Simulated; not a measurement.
# Molecular dynamics, with input and output: GeNH$_{6}$Cl (part 1 of 3)

System: GeNH$_{6}$Cl.
Method: RKS PBE-D4/def2-mTZVP.

It belongs to a series of runs on one base structure; here: dynamics from the highest image of the converged band. Figures and captions count atoms from 1; the log counts them from 0 in places.

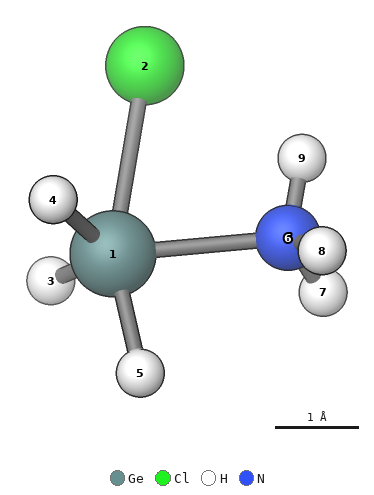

The starting structure (ball-and-stick view, seen at a tilt; atoms are numbered from 1 in the order of the input). Sticks mark near contacts. Bond lengths as drawn: Cl–Ge 2.50 Å, Ge–H 1.54 to 1.59 Å, Ge–N 2.14 Å and H–N 1.03 Å.

**The input**
```yaml
crystal:
  periodic: [false, false, false]
  atoms:
    - { symbol: Ge, position_ang: [-0.194221, 0.142525, -0.028508] }
    - { symbol: Cl, position_ang: [0.35627, 0.640511, 2.361609] }
    - { symbol: H, position_ang: [0.941036, -0.906077, 0.001086] }
    - { symbol: H, position_ang: [0.101459, 1.62297, -0.356379] }
    - { symbol: H, position_ang: [-1.042703, -0.325541, -1.29289] }
    - { symbol: "N", position_ang: [-2.019058, -0.248433, 1.018995] }
    - { symbol: H, position_ang: [-2.272764, -1.241524, 0.972616] }
    - { symbol: H, position_ang: [-2.802687, 0.296194, 0.641565] }
    - { symbol: H, position_ang: [-1.822834, 0.019374, 1.996805] }
basis:
  gaussian: { orbitals: def2-mTZVP }
hamiltonian:
  xc: pbe
  dispersion: d4
md:
  timestep: 0.5
  n_steps: 200
  ensemble: nve
  temperature: 300.0
  initial_velocities: maxwell_boltzmann
  seed: 9840
```

Launched with:
```bash
dft run input.yaml --threads 2 --pin off --max-ram 3072MiB --backend cpu --events-out ev --progress --plain --runs-dir out
```

**Output**
```
Engine: dft, aarch64-unknown-linux-gnu
Functional definition: PBE
  parameter kappa = 0.804
  parameter beta = 0.06672455060314922
  exchange = pbe_x(kappa = kappa, mu = beta*pi^2/3)
  correlation = pbe_c(beta = beta)
974 factors; their error is unknown
mean field evaluation 1: about -70606.3865 eV, gradient 6.6e1 eV
mean field evaluation 2: about -70588.8781 eV, gradient 1.1e2 eV
mean field evaluation 4: about -70613.6078 eV, gradient 8.7e0 eV
mean field evaluation 8: about -70613.7826 eV, gradient 1.3e-1 eV
mean field evaluation 16: about -70613.7511 eV, gradient 5.1e-5 eV
mean field -70613.75107433 eV, -2595.0074882620 hartree, gradient 5.1e-5 eV, S^2 0.000000; 0 other end points of the search recorded, 0 dependent functions left out
the calculation of the forces begins
reference -70613.75111208 eV, -2595.0074896494 hartree; 31, 31 occupied and 64, 64 virtual orbitals, 974 factors
md step     0: t =     0.00 fs  T =   300.0 K  F+E_penalty+E_count = -70613.91819218 eV  E_kin = 0.271446 eV  conserved = -70613.64674618 eV  (26 SCF iters)
these checks for a lower state are left out or cut short: starts, cluster_reference, orbital_swaps, neighbouring_geometries, increment
974 factors; their error is unknown
mean field -70613.74710689 eV, -2595.0073424614 hartree, gradient 1.2e-5 eV, S^2 0.000000; 0 other end points of the search recorded, 0 dependent functions left out
the calculation of the forces begins
reference -70613.74714467 eV, -2595.0073438498 hartree; 31, 31 occupied and 64, 64 virtual orbitals, 974 factors
md step     1: t =     0.50 fs  T =   295.7 K  F+E_penalty+E_count = -70613.91421621 eV  E_kin = 0.267528 eV  conserved = -70613.64668796 eV  (30 SCF iters)
[... from here on the SCF iterations and repeated set-up lines of each step are left out, up to the last step ...]
md step     2: t =     1.00 fs  T =   283.2 K  F+E_penalty+E_count = -70613.90280895 eV  E_kin = 0.256269 eV  conserved = -70613.64654005 eV  (30 SCF iters)
md step     3: t =     1.50 fs  T =   265.2 K  F+E_penalty+E_count = -70613.88628958 eV  E_kin = 0.239936 eV  conserved = -70613.64635313 eV  (30 SCF iters)
md step     4: t =     2.00 fs  T =   244.7 K  F+E_penalty+E_count = -70613.86761428 eV  E_kin = 0.221437 eV  conserved = -70613.64617761 eV  (30 SCF iters)
md step     5: t =     2.50 fs  T =   224.9 K  F+E_penalty+E_count = -70613.84957577 eV  E_kin = 0.203524 eV  conserved = -70613.64605175 eV  (30 SCF iters)
md step     6: t =     3.00 fs  T =   208.0 K  F+E_penalty+E_count = -70613.83418621 eV  E_kin = 0.188190 eV  conserved = -70613.64599648 eV  (30 SCF iters)
md step     7: t =     3.50 fs  T =   194.9 K  F+E_penalty+E_count = -70613.82233734 eV  E_kin = 0.176323 eV  conserved = -70613.64601397 eV  (30 SCF iters)
md step     8: t =     4.00 fs  T =   185.3 K  F+E_penalty+E_count = -70613.81376835 eV  E_kin = 0.167681 eV  conserved = -70613.64608769 eV  (30 SCF iters)
md step     9: t =     4.50 fs  T =   178.1 K  F+E_penalty+E_count = -70613.80733778 eV  E_kin = 0.161153 eV  conserved = -70613.64618460 eV  (29 SCF iters)
md step    10: t =     5.00 fs  T =   171.6 K  F+E_penalty+E_count = -70613.80155725 eV  E_kin = 0.155296 eV  conserved = -70613.64626173 eV  (29 SCF iters)
md step    11: t =     5.50 fs  T =   164.7 K  F+E_penalty+E_count = -70613.79527197 eV  E_kin = 0.148993 eV  conserved = -70613.64627923 eV  (29 SCF iters)
md step    12: t =     6.00 fs  T =   157.0 K  F+E_penalty+E_count = -70613.78826979 eV  E_kin = 0.142050 eV  conserved = -70613.64622008 eV  (29 SCF iters)
md step    13: t =     6.50 fs  T =   149.7 K  F+E_penalty+E_count = -70613.78151906 eV  E_kin = 0.135412 eV  conserved = -70613.64610672 eV  (29 SCF iters)
md step    14: t =     7.00 fs  T =   144.6 K  F+E_penalty+E_count = -70613.77679661 eV  E_kin = 0.130797 eV  conserved = -70613.64599970 eV  (30 SCF iters)
md step    15: t =     7.50 fs  T =   143.4 K  F+E_penalty+E_count = -70613.77575003 eV  E_kin = 0.129781 eV  conserved = -70613.64596879 eV  (29 SCF iters)
md step    16: t =     8.00 fs  T =   146.8 K  F+E_penalty+E_count = -70613.77883987 eV  E_kin = 0.132790 eV  conserved = -70613.64604976 eV  (29 SCF iters)
md step    17: t =     8.50 fs  T =   153.2 K  F+E_penalty+E_count = -70613.78480544 eV  E_kin = 0.138587 eV  conserved = -70613.64621836 eV  (27 SCF iters)
md step    18: t =     9.00 fs  T =   159.8 K  F+E_penalty+E_count = -70613.79103222 eV  E_kin = 0.144628 eV  conserved = -70613.64640402 eV  (29 SCF iters)
md step    19: t =     9.50 fs  T =   163.7 K  F+E_penalty+E_count = -70613.79462034 eV  E_kin = 0.148088 eV  conserved = -70613.64653204 eV  (29 SCF iters)
md step    20: t =    10.00 fs  T =   162.4 K  F+E_penalty+E_count = -70613.79353680 eV  E_kin = 0.146977 eV  conserved = -70613.64655965 eV  (29 SCF iters)
md step    21: t =    10.50 fs  T =   155.6 K  F+E_penalty+E_count = -70613.78729289 eV  E_kin = 0.140805 eV  conserved = -70613.64648814 eV  (29 SCF iters)
md step    22: t =    11.00 fs  T =   144.3 K  F+E_penalty+E_count = -70613.77695238 eV  E_kin = 0.130601 eV  conserved = -70613.64635139 eV  (29 SCF iters)
md step    23: t =    11.50 fs  T =   130.9 K  F+E_penalty+E_count = -70613.76462476 eV  E_kin = 0.118429 eV  conserved = -70613.64619606 eV  (29 SCF iters)
md step    24: t =    12.00 fs  T =   117.9 K  F+E_penalty+E_count = -70613.75273585 eV  E_kin = 0.106670 eV  conserved = -70613.64606601 eV  (29 SCF iters)
md step    25: t =    12.50 fs  T =   107.6 K  F+E_penalty+E_count = -70613.74332961 eV  E_kin = 0.097337 eV  conserved = -70613.64599246 eV  (30 SCF iters)
md step    26: t =    13.00 fs  T =   101.2 K  F+E_penalty+E_count = -70613.73756479 eV  E_kin = 0.091575 eV  conserved = -70613.64598944 eV  (29 SCF iters)
md step    27: t =    13.50 fs  T =    98.8 K  F+E_penalty+E_count = -70613.73549009 eV  E_kin = 0.089438 eV  conserved = -70613.64605168 eV  (30 SCF iters)
md step    28: t =    14.00 fs  T =    99.4 K  F+E_penalty+E_count = -70613.73613441 eV  E_kin = 0.089980 eV  conserved = -70613.64615438 eV  (29 SCF iters)
md step    29: t =    14.50 fs  T =   101.3 K  F+E_penalty+E_count = -70613.73790808 eV  E_kin = 0.091651 eV  conserved = -70613.64625718 eV  (30 SCF iters)
md step    30: t =    15.00 fs  T =   102.7 K  F+E_penalty+E_count = -70613.73924355 eV  E_kin = 0.092929 eV  conserved = -70613.64631455 eV  (30 SCF iters)
md step    31: t =    15.50 fs  T =   102.8 K  F+E_penalty+E_count = -70613.73929918 eV  E_kin = 0.093005 eV  conserved = -70613.64629447 eV  (29 SCF iters)
md step    32: t =    16.00 fs  T =   101.9 K  F+E_penalty+E_count = -70613.73843398 eV  E_kin = 0.092235 eV  conserved = -70613.64619925 eV  (30 SCF iters)
md step    33: t =    16.50 fs  T =   101.8 K  F+E_penalty+E_count = -70613.73814463 eV  E_kin = 0.092070 eV  conserved = -70613.64607430 eV  (29 SCF iters)
md step    34: t =    17.00 fs  T =   104.3 K  F+E_penalty+E_count = -70613.74035362 eV  E_kin = 0.094363 eV  conserved = -70613.64599029 eV  (29 SCF iters)
md step    35: t =    17.50 fs  T =   110.9 K  F+E_penalty+E_count = -70613.74633495 eV  E_kin = 0.100333 eV  conserved = -70613.64600232 eV  (29 SCF iters)
md step    36: t =    18.00 fs  T =   121.3 K  F+E_penalty+E_count = -70613.75588973 eV  E_kin = 0.109776 eV  conserved = -70613.64611369 eV  (27 SCF iters)
md step    37: t =    18.50 fs  T =   133.8 K  F+E_penalty+E_count = -70613.76729722 eV  E_kin = 0.121022 eV  conserved = -70613.64627524 eV  (30 SCF iters)
md step    38: t =    19.00 fs  T =   145.5 K  F+E_penalty+E_count = -70613.77805304 eV  E_kin = 0.131634 eV  conserved = -70613.64641920 eV  (29 SCF iters)
md step    39: t =    19.50 fs  T =   154.1 K  F+E_penalty+E_count = -70613.78590042 eV  E_kin = 0.139402 eV  conserved = -70613.64649794 eV  (29 SCF iters)
md step    40: t =    20.00 fs  T =   158.1 K  F+E_penalty+E_count = -70613.78957770 eV  E_kin = 0.143077 eV  conserved = -70613.64650032 eV  (29 SCF iters)
md step    41: t =    20.50 fs  T =   157.6 K  F+E_penalty+E_count = -70613.78901835 eV  E_kin = 0.142574 eV  conserved = -70613.64644399 eV  (29 SCF iters)
md step    42: t =    21.00 fs  T =   153.3 K  F+E_penalty+E_count = -70613.78509778 eV  E_kin = 0.138739 eV  conserved = -70613.64635849 eV  (29 SCF iters)
md step    43: t =    21.50 fs  T =   146.9 K  F+E_penalty+E_count = -70613.77917435 eV  E_kin = 0.132902 eV  conserved = -70613.64627253 eV  (29 SCF iters)
md step    44: t =    22.00 fs  T =   139.7 K  F+E_penalty+E_count = -70613.77262752 eV  E_kin = 0.126419 eV  conserved = -70613.64620816 eV  (29 SCF iters)
md step    45: t =    22.50 fs  T =   133.0 K  F+E_penalty+E_count = -70613.76649596 eV  E_kin = 0.120317 eV  conserved = -70613.64617899 eV  (29 SCF iters)
md step    46: t =    23.00 fs  T =   127.2 K  F+E_penalty+E_count = -70613.76125551 eV  E_kin = 0.115067 eV  conserved = -70613.64618855 eV  (29 SCF iters)
md step    47: t =    23.50 fs  T =   122.2 K  F+E_penalty+E_count = -70613.75676633 eV  E_kin = 0.110538 eV  conserved = -70613.64622853 eV  (29 SCF iters)
md step    48: t =    24.00 fs  T =   117.3 K  F+E_penalty+E_count = -70613.75241695 eV  E_kin = 0.106139 eV  conserved = -70613.64627750 eV  (28 SCF iters)
md step    49: t =    24.50 fs  T =   111.8 K  F+E_penalty+E_count = -70613.74747081 eV  E_kin = 0.101166 eV  conserved = -70613.64630500 eV  (29 SCF iters)
md step    50: t =    25.00 fs  T =   105.3 K  F+E_penalty+E_count = -70613.74154513 eV  E_kin = 0.095263 eV  conserved = -70613.64628200 eV  (29 SCF iters)
md step    51: t =    25.50 fs  T =    98.2 K  F+E_penalty+E_count = -70613.73505203 eV  E_kin = 0.088855 eV  conserved = -70613.64619690 eV  (29 SCF iters)
md step    52: t =    26.00 fs  T =    92.0 K  F+E_penalty+E_count = -70613.72935694 eV  E_kin = 0.083288 eV  conserved = -70613.64606936 eV  (29 SCF iters)
md step    53: t =    26.50 fs  T =    89.0 K  F+E_penalty+E_count = -70613.72645770 eV  E_kin = 0.080509 eV  conserved = -70613.64594912 eV  (29 SCF iters)
md step    54: t =    27.00 fs  T =    91.0 K  F+E_penalty+E_count = -70613.72821609 eV  E_kin = 0.082322 eV  conserved = -70613.64589361 eV  (29 SCF iters)
md step    55: t =    27.50 fs  T =    99.0 K  F+E_penalty+E_count = -70613.73548790 eV  E_kin = 0.089554 eV  conserved = -70613.64593434 eV  (27 SCF iters)
md step    56: t =    28.00 fs  T =   112.3 K  F+E_penalty+E_count = -70613.74765039 eV  E_kin = 0.101594 eV  conserved = -70613.64605641 eV  (29 SCF iters)
md step    57: t =    28.50 fs  T =   128.9 K  F+E_penalty+E_count = -70613.76282191 eV  E_kin = 0.116612 eV  conserved = -70613.64620958 eV  (29 SCF iters)
md step    58: t =    29.00 fs  T =   146.2 K  F+E_penalty+E_count = -70613.77861574 eV  E_kin = 0.132275 eV  conserved = -70613.64634086 eV  (29 SCF iters)
md step    59: t =    29.50 fs  T =   161.9 K  F+E_penalty+E_count = -70613.79295047 eV  E_kin = 0.146529 eV  conserved = -70613.64642184 eV  (29 SCF iters)
md step    60: t =    30.00 fs  T =   174.7 K  F+E_penalty+E_count = -70613.80450369 eV  E_kin = 0.158050 eV  conserved = -70613.64645363 eV  (29 SCF iters)
md step    61: t =    30.50 fs  T =   183.8 K  F+E_penalty+E_count = -70613.81272459 eV  E_kin = 0.166272 eV  conserved = -70613.64645210 eV  (29 SCF iters)
md step    62: t =    31.00 fs  T =   189.2 K  F+E_penalty+E_count = -70613.81760591 eV  E_kin = 0.171174 eV  conserved = -70613.64643213 eV  (29 SCF iters)
md step    63: t =    31.50 fs  T =   191.3 K  F+E_penalty+E_count = -70613.81945046 eV  E_kin = 0.173049 eV  conserved = -70613.64640178 eV  (29 SCF iters)
md step    64: t =    32.00 fs  T =   190.5 K  F+E_penalty+E_count = -70613.81872970 eV  E_kin = 0.172364 eV  conserved = -70613.64636591 eV  (29 SCF iters)
md step    65: t =    32.50 fs  T =   187.5 K  F+E_penalty+E_count = -70613.81599445 eV  E_kin = 0.169664 eV  conserved = -70613.64633030 eV  (29 SCF iters)
md step    66: t =    33.00 fs  T =   182.9 K  F+E_penalty+E_count = -70613.81177996 eV  E_kin = 0.165478 eV  conserved = -70613.64630196 eV  (28 SCF iters)
md step    67: t =    33.50 fs  T =   177.1 K  F+E_penalty+E_count = -70613.80650969 eV  E_kin = 0.160226 eV  conserved = -70613.64628371 eV  (29 SCF iters)
md step    68: t =    34.00 fs  T =   170.4 K  F+E_penalty+E_count = -70613.80046942 eV  E_kin = 0.154200 eV  conserved = -70613.64626910 eV  (29 SCF iters)
md step    69: t =    34.50 fs  T =   163.2 K  F+E_penalty+E_count = -70613.79391559 eV  E_kin = 0.147672 eV  conserved = -70613.64624368 eV  (29 SCF iters)
md step    70: t =    35.00 fs  T =   155.9 K  F+E_penalty+E_count = -70613.78729509 eV  E_kin = 0.141101 eV  conserved = -70613.64619361 eV  (29 SCF iters)
md step    71: t =    35.50 fs  T =   149.6 K  F+E_penalty+E_count = -70613.78144238 eV  E_kin = 0.135324 eV  conserved = -70613.64611863 eV  (30 SCF iters)
md step    72: t =    36.00 fs  T =   145.4 K  F+E_penalty+E_count = -70613.77756274 eV  E_kin = 0.131523 eV  conserved = -70613.64603978 eV  (29 SCF iters)
md step    73: t =    36.50 fs  T =   144.7 K  F+E_penalty+E_count = -70613.77689726 eV  E_kin = 0.130905 eV  conserved = -70613.64599224 eV  (30 SCF iters)
md step    74: t =    37.00 fs  T =   148.3 K  F+E_penalty+E_count = -70613.78018708 eV  E_kin = 0.134183 eV  conserved = -70613.64600372 eV  (27 SCF iters)
md step    75: t =    37.50 fs  T =   156.0 K  F+E_penalty+E_count = -70613.78725822 eV  E_kin = 0.141184 eV  conserved = -70613.64607422 eV  (29 SCF iters)
md step    76: t =    38.00 fs  T =   166.7 K  F+E_penalty+E_count = -70613.79702091 eV  E_kin = 0.150845 eV  conserved = -70613.64617558 eV  (29 SCF iters)
md step    77: t =    38.50 fs  T =   178.6 K  F+E_penalty+E_count = -70613.80788784 eV  E_kin = 0.161616 eV  conserved = -70613.64627228 eV  (30 SCF iters)
md step    78: t =    39.00 fs  T =   190.1 K  F+E_penalty+E_count = -70613.81831186 eV  E_kin = 0.171968 eV  conserved = -70613.64634413 eV  (29 SCF iters)
md step    79: t =    39.50 fs  T =   199.7 K  F+E_penalty+E_count = -70613.82710933 eV  E_kin = 0.180717 eV  conserved = -70613.64639197 eV  (29 SCF iters)
md step    80: t =    40.00 fs  T =   206.7 K  F+E_penalty+E_count = -70613.83347832 eV  E_kin = 0.187054 eV  conserved = -70613.64642478 eV  (29 SCF iters)
md step    81: t =    40.50 fs  T =   210.5 K  F+E_penalty+E_count = -70613.83688467 eV  E_kin = 0.190440 eV  conserved = -70613.64644487 eV  (29 SCF iters)
md step    82: t =    41.00 fs  T =   210.6 K  F+E_penalty+E_count = -70613.83702837 eV  E_kin = 0.190584 eV  conserved = -70613.64644487 eV  (30 SCF iters)
md step    83: t =    41.50 fs  T =   207.2 K  F+E_penalty+E_count = -70613.83393857 eV  E_kin = 0.187521 eV  conserved = -70613.64641715 eV  (29 SCF iters)
md step    84: t =    42.00 fs  T =   200.8 K  F+E_penalty+E_count = -70613.82807176 eV  E_kin = 0.181708 eV  conserved = -70613.64636381 eV  (29 SCF iters)
md step    85: t =    42.50 fs  T =   192.3 K  F+E_penalty+E_count = -70613.82027087 eV  E_kin = 0.173972 eV  conserved = -70613.64629849 eV  (29 SCF iters)
md step    86: t =    43.00 fs  T =   182.7 K  F+E_penalty+E_count = -70613.81155995 eV  E_kin = 0.165321 eV  conserved = -70613.64623875 eV  (30 SCF iters)
md step    87: t =    43.50 fs  T =   173.2 K  F+E_penalty+E_count = -70613.80288121 eV  E_kin = 0.156685 eV  conserved = -70613.64619626 eV  (30 SCF iters)
md step    88: t =    44.00 fs  T =   164.4 K  F+E_penalty+E_count = -70613.79492032 eV  E_kin = 0.148749 eV  conserved = -70613.64617118 eV  (30 SCF iters)
md step    89: t =    44.50 fs  T =   156.9 K  F+E_penalty+E_count = -70613.78810280 eV  E_kin = 0.141949 eV  conserved = -70613.64615408 eV  (29 SCF iters)
```

Timing: the PBE-D4/def2-mTZVP dynamics run behind this (9 atoms in its input) took 5 min on 2 threads of Arm Neoverse V2, with a peak memory of 0.13 GiB. The host was shared, so the time is rough. The program was a development build.
